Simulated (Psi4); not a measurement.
Single-point calculation of AlH2ClO

The run: single-point calculation of AlH2ClO, SMILES [OH][AlH][Cl]. Method and program: PBE/def2-SVP, RKS (Psi4 1.11).

The geometry comes from this level: PBE0-D4/def2-TZVP.

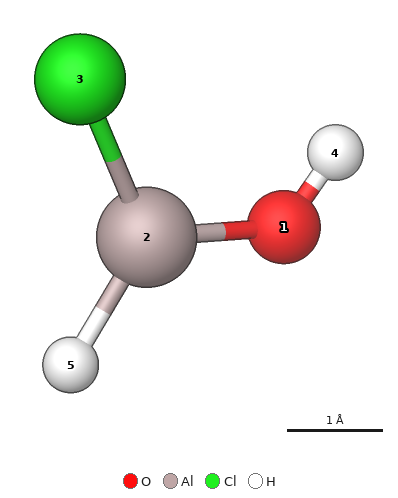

Fig. 1: The structure (ball-and-stick view, seen at a tilt; atoms are numbered from 1 in the order of the input). Sticks mark near contacts. Bond lengths as drawn: Al–Cl 2.10 Å, Al–H 1.56 Å, Al–O 1.68 Å and H–O 0.96 Å.

### Input file (alclh2o.py)
```python
import psi4

psi4.set_memory('1600 MB')
psi4.set_num_threads(1)
psi4.core.set_output_file('run.log', False)

molecule = psi4.geometry("""
0 1
O     -1.110100     0.370900    -0.514400
Al     0.431000     0.184900     0.137500
Cl     1.114900    -1.725400     0.662800
H     -1.719500    -0.349100    -0.669500
H      1.333500     1.445000     0.342200
symmetry c1
""")

options = {'basis': 'def2-SVP', 'scf_type': 'df', 'guess': 'sadno'}
psi4.set_options(options)

e = psi4.energy("pbe")
print('E =', round(e, 9))
for k, v in sorted(psi4.core.scalar_variables().items()):
    print(f'{k:45s} {v:18.10f}')
```

Hardware: 1 thread of Intel Xeon @ 2.50GHz (Skylake/Cascade Lake), 16 GiB of memory available, shared host.

Run as:
```bash
python alclh2o.py
```

### Log
```
=> Loading Basis Set <=

    Name: DEF2-SVP
    Role: ORBITAL
    Keyword: BASIS

         ---------------------------------------------------------
                                   SCF
                              RKS Reference
                        1 Threads,   1525 MiB Core
         ---------------------------------------------------------

  ==> Geometry <==

    Molecular point group: c1
    Full point group: C1

    Geometry (in Angstrom), charge = 0, multiplicity = 1:

       Center              X                  Y                   Z               Mass
    ------------   -----------------  -----------------  -----------------  -----------------
         O           -1.516183711933     0.975062145347    -0.743632776006    15.994914619570
         AL           0.024916288067     0.789062145347    -0.091732776006    26.981538530000
         CL           0.708816288067    -1.121237854653     0.433567223994    34.968852682000
         H           -2.125583711933     0.255062145347    -0.898732776006     1.007825032230
         H            0.927416288067     2.049162145347     0.112967223994     1.007825032230

  Running in c1 symmetry.

  Rotational constants: A =      0.82803  B =      0.12381  C =      0.10771 [cm^-1]
  Rotational constants: A =  24823.75267  B =   3711.79348  C =   3228.97774 [MHz]
  Nuclear repulsion =  129.301590769676494

  Charge       = 0
  Multiplicity = 1
  Electrons    = 40
  Nalpha       = 20
  Nbeta        = 20

  ==> Algorithm <==

  SCF Algorithm Type is DF.
  DIIS enabled.
  MOM disabled.
  Fractional occupation disabled.
  Guess Type is SADNO.
  Energy threshold   = 1.00e-06
  Density threshold  = 1.00e-06
  Integral threshold = 1.00e-12

  ==> Primary Basis <==

  Basis Set: DEF2-SVP
    Blend: DEF2-SVP
    Number of shells: 28
    Number of basis functions: 60
    Number of Cartesian functions: 63
    Spherical Harmonics?: true
    Max angular momentum: 2

  ==> DFT Potential <==

   => LibXC <=

    Version 7.1.2

   => Composite Functional: PBE <=

    PBE GGA Exchange-Correlation Functional

    Deriv               =              1
    GGA                 =           TRUE
    Meta                =          FALSE

    Exchange Hybrid     =          FALSE
    MP2 Hybrid          =          FALSE

   => Exchange Functionals <=

    1.0000     XC_GGA_X_PBE

   => Correlation Functionals <=

    1.0000     XC_GGA_C_PBE

   => LibXC Density Thresholds  <==

    XC_GGA_C_PBE:  1.00E-12
    XC_GGA_X_PBE:  1.00E-15

   => Molecular Quadrature <=

    Radial Scheme          =       TREUTLER
    Pruning Scheme         =           NONE
    Nuclear Scheme         =       TREUTLER

    Blocking Scheme        =         OCTREE
    BS radius alpha        =              1
    Pruning alpha          =              1
    Radial Points          =             75
    Spherical Points       =            302
    Total Points           =         108662
    Total Blocks           =            860
    Max Points             =            256
    Max Functions          =             59
    Weights Tolerance      =       1.00E-15

   => Loading Basis Set <=

    Name: (DEF2-SVP AUX)
    Role: JKFIT
    Keyword: DF_BASIS_SCF

  ==> Integral Setup <==

  DFHelper Memory: AOs need 0.011 GiB; user supplied 0.970 GiB.
  SCF_SUBTYPE=INCORE selected. In-core MEM_DF algorithm will be used.
  Using in-core AOs.

  ==> MemDFJK: Density-Fitted J/K Matrices <==

    J tasked:                   Yes
    K tasked:                    No
    wK tasked:                   No
    Memory [MiB]:               993
    Algorithm:                 Core
    Schwarz Cutoff:           1E-12
    Mask sparsity (%):       2.0000
    Fitting Condition:        1E-10

   => Auxiliary Basis Set <=

  Basis Set: (DEF2-SVP AUX)
    Blend: DEF2-UNIVERSAL-JKFIT
    Number of shells: 113
    Number of basis functions: 369
    Number of Cartesian functions: 443
    Spherical Harmonics?: true
    Max angular momentum: 4

  Cached 100.0% of DFT collocation blocks in 0.147 [GiB].

  Minimum eigenvalue in the overlap matrix is 2.6798709258E-02.
  Reciprocal condition number of the overlap matrix is 6.8367862399E-03.
    Using symmetric orthogonalization.

  ==> Pre-Iterations <==

   -------------------------------------------------------
    Irrep   Nso     Nmo     Nalpha   Nbeta   Ndocc  Nsocc
   -------------------------------------------------------
     A         60      60      20      20      20       0
   -------------------------------------------------------
    Total      60      60      20      20      20       0
   -------------------------------------------------------

  ==> Iterations <==

                           Total Energy        Delta E     RMS |[F,P]|

   @DF-RKS iter   1:  -777.91485915463636   -7.77915e+02   2.24553e-02 ADIIS/DIIS
   @DF-RKS iter   2:  -778.31934998817258   -4.04491e-01   8.52579e-03 ADIIS/DIIS
   @DF-RKS iter   3:  -778.38028996815990   -6.09400e-02   6.80294e-03 ADIIS/DIIS
   @DF-RKS iter   4:  -778.47316336789527   -9.28734e-02   2.06493e-03 ADIIS/DIIS
   @DF-RKS iter   5:  -778.47746290909754   -4.29954e-03   1.09912e-03 ADIIS/DIIS
   @DF-RKS iter   6:  -778.47918104489861   -1.71814e-03   2.00151e-04 ADIIS/DIIS
   @DF-RKS iter   7:  -778.47925757548455   -7.65306e-05   3.77732e-05 DIIS
   @DF-RKS iter   8:  -778.47926069648679   -3.12100e-06   3.33663e-06 DIIS
   @DF-RKS iter   9:  -778.47926072929795   -3.28112e-08   7.02463e-07 DIIS
  Energy and wave function converged.

  ==> Post-Iterations <==

   Electrons on quadrature grid:
      Ntotal   =   40.0000121180 ; deviation = 1.212e-05

    Orbital Energies [Eh]
    ---------------------

    Doubly Occupied:

       1A   -100.625193     2A    -55.401369     3A    -18.754331
       4A     -9.161753     5A     -6.988258     6A     -6.984025
       7A     -6.983291     8A     -3.957868     9A     -2.567745
      10A     -2.562948    11A     -2.559312    12A     -0.883932
      13A     -0.731836    14A     -0.463234    15A     -0.368055
      16A     -0.312279    17A     -0.297215    18A     -0.291425
      19A     -0.277249    20A     -0.273747

    Virtual:

      21A     -0.047867    22A     -0.029900    23A      0.027851
      24A      0.078286    25A      0.098222    26A      0.112928
      27A      0.250208    28A      0.266983    29A      0.321732
      30A      0.352180    31A      0.416888    32A      0.417538
      33A      0.442271    34A      0.577001    35A      0.611784
      36A      0.650266    37A      0.692297    38A      0.725407
      39A      0.741748    40A      0.770656    41A      0.828167
      42A      0.876890    43A      0.901558    44A      0.909005
      45A      0.948043    46A      1.020809    47A      1.084167
      48A      1.211518    49A      1.284076    50A      1.417195
      51A      1.480204    52A      1.570070    53A      1.667573
      54A      2.000736    55A      2.160979    56A      2.597215
      57A      2.741555    58A      2.865547    59A      3.039169
      60A      3.590881

    Final Occupation by Irrep:
              A
    DOCC [    20 ]
    NA   [    20 ]
    NB   [    20 ]

  @DF-RKS Final Energy:  -778.47926072929795

   => Energetics <=

    Nuclear Repulsion Energy =            129.3015907696764941
    One-Electron Energy =               -1335.0501007028512959
    Two-Electron Energy =                 483.1611828742553598
    DFT Exchange-Correlation Energy =     -55.8919336703785774
    Empirical Dispersion Energy =           0.0000000000000000
    VV10 Nonlocal Energy =                  0.0000000000000000
    Total Energy =                       -778.4792607292979483

Computation Completed

Properties will be evaluated at   0.000000,   0.000000,   0.000000 [a0]

Properties computed using the SCF density matrix

 Multipole Moments:

 ------------------------------------------------------------------------------------
     Multipole            Electronic (a.u.)      Nuclear  (a.u.)        Total (a.u.)
 ------------------------------------------------------------------------------------

 L = 1.  Multiply by 2.5417464519 to convert [e a0] to [Debye]
 Dipole X            :          1.4259576           -1.8025124           -0.3765548
 Dipole Y            :         -2.5569100            2.4594517           -0.0974583
 Dipole Z            :          0.9114938           -1.0520314           -0.1405376
 Magnitude           :                                                    0.4135728

 ------------------------------------------------------------------------------------

	total time  =          3 seconds =       0.05 minutes
```

### Standard output
```
E = -778.479260729
CURRENT ENERGY                                   -778.4792607293
CURRENT REFERENCE ENERGY                         -778.4792607293
DD SOLVATION ENERGY                                 0.0000000000
DFT FUNCTIONAL TOTAL ENERGY                      -778.4792607293
DFT TOTAL ENERGY                                 -778.4792607293
DFT VV10 ENERGY                                     0.0000000000
DFT XC ENERGY                                     -55.8919336704
GRID ELECTRONS ALPHA                               20.0000060590
GRID ELECTRONS BETA                                20.0000060590
GRID ELECTRONS TOTAL                               40.0000121180
NUCLEAR REPULSION ENERGY                          129.3015907697
ONE-ELECTRON ENERGY                             -1335.0501007029
PCM POLARIZATION ENERGY                             0.0000000000
PE ENERGY                                           0.0000000000
SCF ITERATION ENERGY                             -778.4792607293
SCF ITERATIONS                                      9.0000000000
SCF TOTAL ENERGY                                 -778.4792607293
TWO-ELECTRON ENERGY                               483.1611828743
XC GRID RADIAL POINTS                              75.0000000000
XC GRID SPHERICAL POINTS                          302.0000000000
XC GRID TOTAL POINTS                           108662.0000000000
```

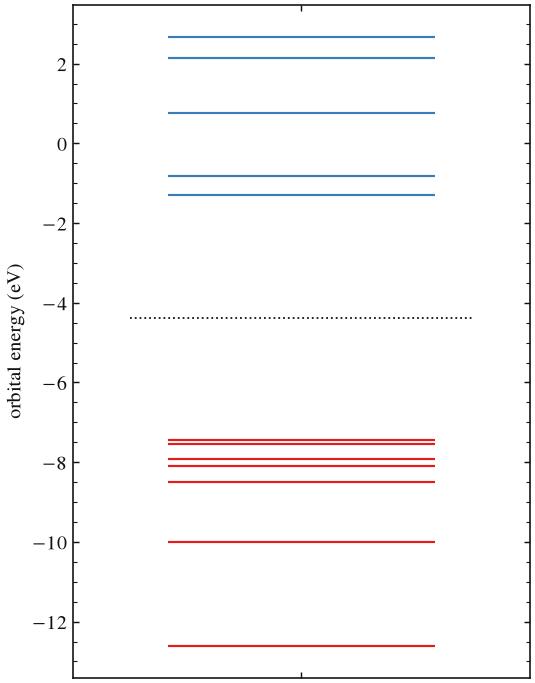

Fig. 2: Orbital energies near the frontier; the dotted line parts filled from empty levels, and levels within 0.02 eV of each other stand side by side. Highest filled −7.45 eV, lowest empty −1.30 eV, 6.15 eV apart.

### Results in brief

- outcome: converged
- total energy: −778.479261 hartree
- basis functions: 60
- HOMO: −7.45 eV
- LUMO: −1.30 eV
- dipole moment: 1.05 D
- wall time: 5.1 s
- peak memory: 0.36 GiB
